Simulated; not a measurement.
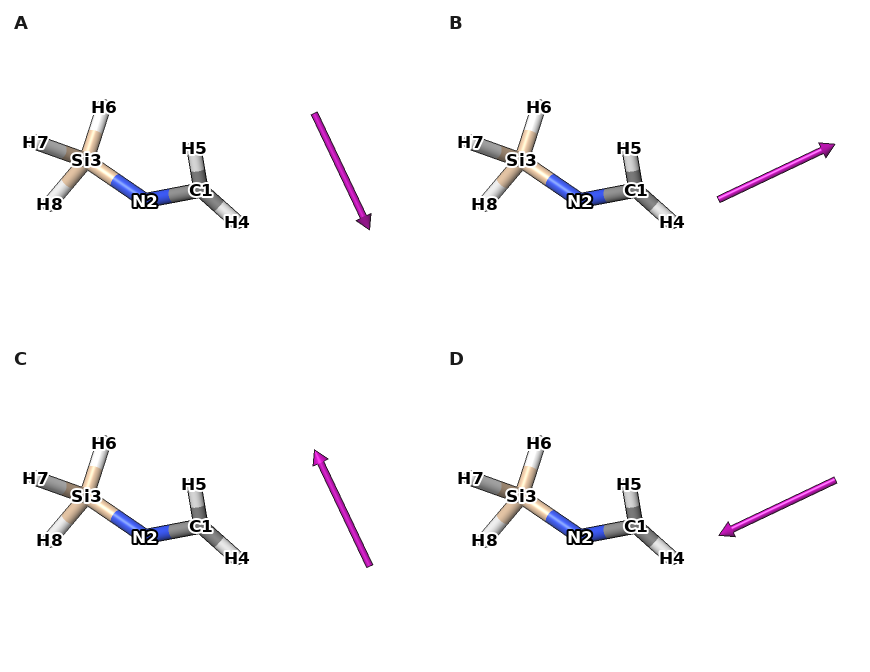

The same molecule four times, each with an arrow. Geometry: atoms displaced at random (about 0.13 Å) from a stationary point of GFN2-xTB. Method: RKS PBE-D4/def2-TZVPP.

**Which arrow points along the dipole moment, from the negative to the positive end?**

B. The dipole moment is 2.02 D; it points from the side of H8 to the side of H4 (the outermost atoms at the two ends).

Time and hardware: the PBE-D4/def2-TZVPP run behind this (8 atoms in its input) took 1.4 s of wall time on 4 threads (processor not recorded). The program was a development build.
